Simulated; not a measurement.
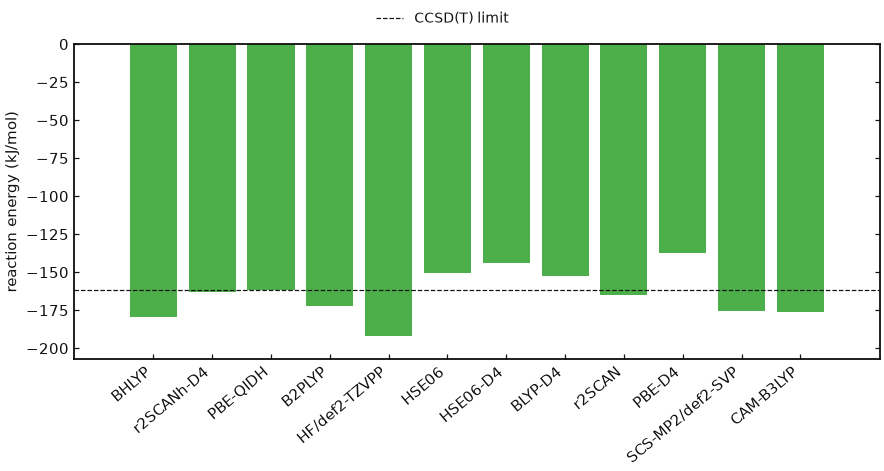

Electronic reaction energy of Si₂H₂Cl₂F₂ (F[SiH](F)[SiH](Cl)Cl) + HF (F) → SiHCl₂F (F[SiH](Cl)Cl) + SiH₂F₂ (F[SiH2]F) (SMILES in brackets) at several levels (functionals in def2-TZVPP unless a basis is named), isolated molecules at PBE0-D4 triple-zeta geometries, minima by their frequencies, no zero-point or thermal terms. The line is frozen-core CCSD(T) at the basis limit (MP2 extrapolated from triple and quadruple zeta, plus CCSD(T) less MP2 in a smaller set). PBE-QIDH and B2PLYP hold a correlation term that converges slowly with the basis, so part of the distance to the limit is basis error. No dispersion term is added to BHLYP, PBE-QIDH, B2PLYP, HSE06, r2SCAN and CAM-B3LYP. The distance of SCS-MP2/def2-SVP to the limit includes basis error.

> Which level comes closest to the line (CCSD(T) limit), and which misses most?

Closest PBE-QIDH (−161.5 kJ/mol), against −161.8 kJ/mol; farthest HF/def2-TZVPP (−192.0 kJ/mol).

> Give the values.

| level | kJ/mol | less CCSD(T) limit |
| --- | --- | --- |
| BHLYP | −179.5 | −17.7 |
| r2SCANh-D4 | −163.3 | −1.5 |
| PBE-QIDH | −161.5 | 0.3 |
| B2PLYP | −172.0 | −10.2 |
| HF/def2-TZVPP | −192.0 | −30.2 |
| HSE06 | −150.5 | 11.3 |
| HSE06-D4 | −144.1 | 17.7 |
| BLYP-D4 | −152.2 | 9.6 |
| r2SCAN | −165.0 | −3.2 |
| PBE-D4 | −137.2 | 24.6 |
| SCS-MP2/def2-SVP | −175.5 | −13.7 |
| CAM-B3LYP | −176.3 | −14.5 |
| CCSD(T) limit | −161.8 | 0.0 |

Caveats: one conformer of each flexible molecule.
